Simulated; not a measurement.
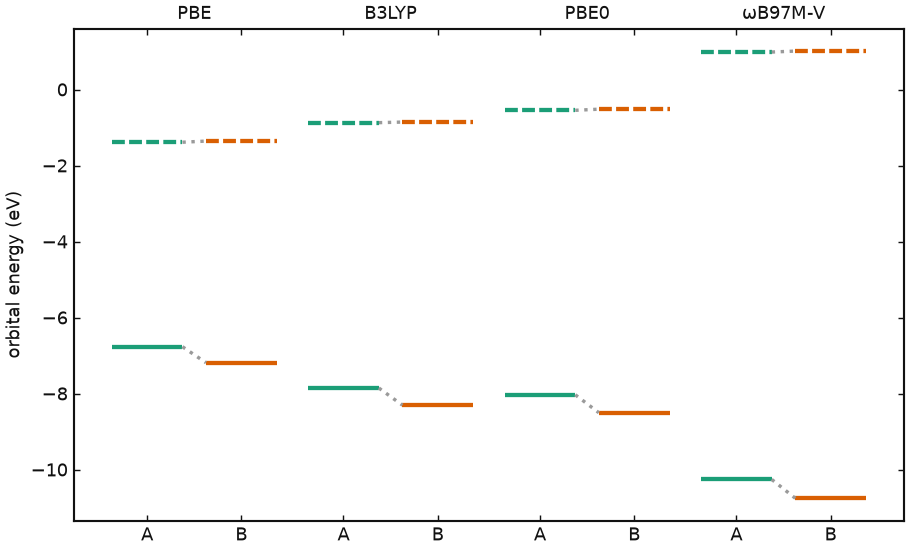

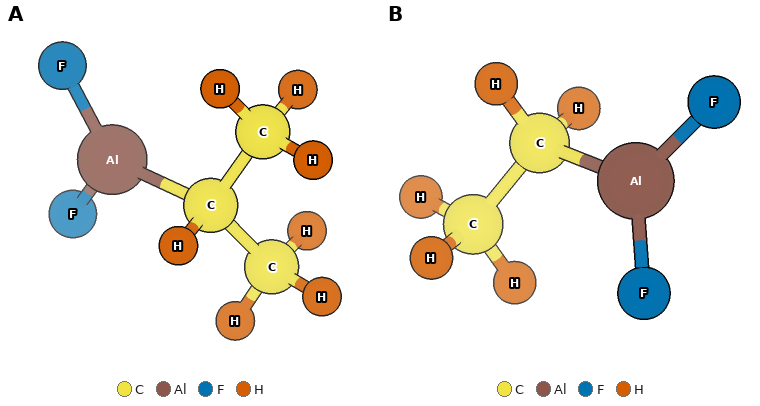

One change: A, C₃H₇AlF₂ (SMILES C[CH](C)[Al]([F])[F]), becomes B, C₂H₅AlF₂ (SMILES C[CH2][Al]([F])[F]). CH₃ on C is replaced by H. HOMO (solid) and LUMO (dashed) computed in def2-TZVPP at PBE0-D4/def2-TZVP geometries, both minima by their frequencies, gas phase. Empty levels above zero depend strongly on the basis.

What does the change do to HOMO and LUMO?

Answer. PBE: the HOMO falls by 0.42 eV, the LUMO rises by 0.03 eV, and the separation goes from 5.38 to 5.83 eV. B3LYP: the HOMO falls by 0.45 eV, the LUMO rises by 0.02 eV, and the separation goes from 6.98 to 7.45 eV. PBE0: the HOMO falls by 0.47 eV, the LUMO rises by 0.03 eV, and the separation goes from 7.48 to 7.99 eV. ωB97M-V: the HOMO falls by 0.50 eV, the LUMO rises by 0.03 eV, and the separation goes from 11.24 to 11.77 eV.

Do the functionals agree on the effect?

Answer. They agree on the direction for both levels; the HOMO shift lies between −0.50 and −0.42 eV and the LUMO shift between 0.02 and 0.03 eV, while the separations themselves differ by up to 5.9 eV between functionals.

Known limits of this run: one conformer of each flexible molecule.
